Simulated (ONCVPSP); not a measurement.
## Run report: Ga, pseudopotential generation

Gallium (Ga, Z = 31), core [Ne], reference valence 3s2 3p6 3d10 4s2 4p1, valence charge 21. Level asked for: ONCV potential, LDA (Perdew-Zunger), scalar-relativistic, made with ONCVPSP 4.0.1.

## Input file
```
# ATOM AND REFERENCE CONFIGURATION
# atsym  z   nc   nv     iexc    psfile
  Ga 31.00    3    5        3      upf
#
#   n    l    f
    1    0    2.00
    2    0    2.00
    2    1    6.00
    3    0    2.00
    3    1    6.00
    3    2   10.00
    4    0    2.00
    4    1    1.00
#
# PSEUDOPOTENTIAL AND OPTIMIZATION
# lmax
    2
#
#   l,   rc,      ep,       ncon, nbas, qcut
    0    1.05    0.00    4    7   14.90
    1    0.40    0.00    4    8   41.50
    2    0.80    0.00    4    8   16.40
#
# LOCAL POTENTIAL
# lloc, lpopt,  rc(5),   dvloc0
    4    5    0.30    0.00
#
# VANDERBILT-KLEINMAN-BYLANDER PROJECTORs
# l, nproj, debl
    0    2    1.60
    1    3    1.70
    2    2    2.20
#
# MODEL CORE CHARGE
# icmod, fcfact, rcfact
    3    5.50    1.05
#
# LOG DERIVATIVE ANALYSIS
# epsh1, epsh2, depsh
   -7.00    5.00    0.04
#
# OUTPUT GRID
# rlmax, drl
    6.00    0.01
#
# TEST CONFIGURATIONS
# ncnf
    4
# nvcnf
#   n    l    f
    5
    3    0    2.00
    3    1    6.00
    3    2   10.00
    4    0    2.00
    4    1    0.00
#
    5
    3    0    2.00
    3    1    6.00
    3    2   10.00
    4    0    1.00
    4    1    0.00
#
    5
    3    0    2.00
    3    1    6.00
    3    2   10.00
    4    0    0.00
    4    1    0.00
#
    5
    3    0    1.00
    3    1    6.00
    3    2   10.00
    4    0    2.00
    4    1    1.00
#
```

Launched with:
```bash
oncvpsp.x < Ga.dat > Ga.out
```

## Log (extracts)
```
ONCVPSP  (Optimized Norm-Conservinng Vanderbilt PSeudopotential)
scalar-relativistic version 4.0.1

#   n    l    f        energy (Ha)
    1    0    2.00    -3.7523611E+02
    2    0    2.00    -4.6306528E+01
    2    1    6.00    -4.0358637E+01
    3    0    2.00    -5.4179266E+00
    3    1    6.00    -3.6254332E+00
    3    2   10.00    -7.1296863E-01
    4    0    2.00    -3.3715579E-01
    4    1    1.00    -1.0062281E-01

Reference configufation results
  iterations    30
  all-electron total energy (Ha)   -1.94111837D+03

Begin loop to  construct optimized pseudo wave functions
and semi-local pseudopoentials for all angular momenta

Calculating optimized projector #   1

 for l=   0

    Fraction of norm inside rc  0.931967
    Optimizing pswf for qcut=  14.90 a_B^-1,  ecut= 111.06 Ha
    Residual kinetic energy error=  8.64D-08 Ha

    Energy error per electron        Cutoff
         Ha          eV             Ha
         0.01000     0.27211       52.19
         0.00100     0.02721       67.72
         0.00010     0.00272       80.67
         0.00001     0.00027       91.40

Calculating optimized projector #   2

 for l=   0

    Fraction of norm inside rc  0.040537
    Optimizing pswf for qcut=  14.90 a_B^-1,  ecut= 111.06 Ha
    Residual kinetic energy error=  1.65D-08 Ha

    Energy error per electron        Cutoff
         Ha          eV             Ha
         0.01000     0.27211       36.98
         0.00100     0.02721       57.36
         0.00010     0.00272       73.23
         0.00001     0.00027       86.05

   Wellstate for l =  1  n =  5
     eigenvalue =   1.5994
     asymptotic potential =   2.0994
     half-point radius =  3.0243

Calculating optimized projector #   1

 for l=   1

    Fraction of norm inside rc  0.120926
    Optimizing pswf for qcut=  41.55 a_B^-1,  ecut= 863.24 Ha
    Residual kinetic energy error=  1.00D-07 Ha
 ERROR pspot:  first pseudo wave function has node,          program will stop
 ERROR pspot: try changing psp parameters for this l
```

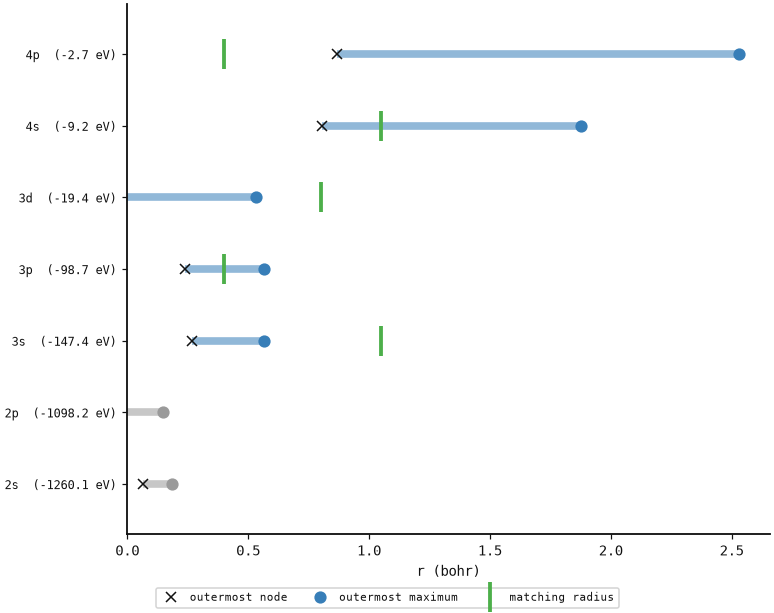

**Figure 1.** Outer shells of the all-electron reference atom: each bar runs from the outermost node (or the nucleus) to the outermost maximum of u(r); the tick is the radius chosen for the pseudo-wave. Shells without a tick have no pseudo-wave of their own. Levels, nodes and maxima are from ld1.x, scalar-relativistic.

- Radii against the shells: 3s: 1.05 bohr, outside the maximum; 3p: 0.40 bohr, between node and maximum; 3d: 0.80 bohr, outside the maximum; 4s: 1.05 bohr, between node and maximum; 4p: 0.40 bohr, inside the outermost node.

## What the run reported

- outcome: ended with an error
- hardware: 1 CPU thread, shared host

## Diagnosis

The generator stopped with the message “ERROR pspot: first pseudo wave function has node, program will stop”. In words: the optimised pseudo-wave of the first projector has a node, so the radial equation cannot be inverted for a potential. It was at work on the p channel when it stopped.

Run time: the ONCVPSP run behind this lasted 0.42 s of wall time on one thread (processor not recorded).
